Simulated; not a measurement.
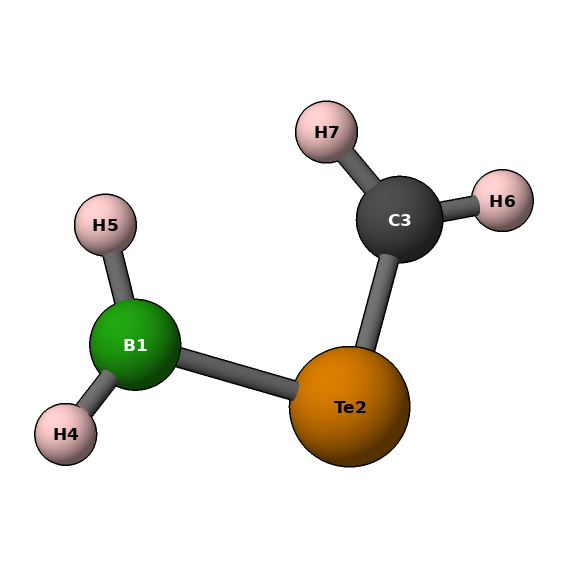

The questions are on Mulliken charges. State: charge +1, singlet. The computed structure is the end point of a PBE0-D4/def2-TZVP optimisation. No frequency run is at hand to confirm it as a minimum. Level of theory: RKS PBE0-D4/def2-TZVP, core potentials on Te.

List the Mulliken charges.

| atom | value (e) |
| --- | --- |
| B1 | −0.08 |
| Te2 | 0.69 |
| C3 | −0.28 |
| H4 | 0.12 |
| H5 | 0.10 |
| H6 | 0.23 |
| H7 | 0.22 |

Mulliken values depend strongly on the basis set and can even reverse the polarity of a bond.

The PBE0-D4/def2-TZVP relaxation behind this (7 atoms in its input) took 12 s on 2 threads of Intel Xeon 6975P-C. The host was shared, so the time is rough. The program was a development build.
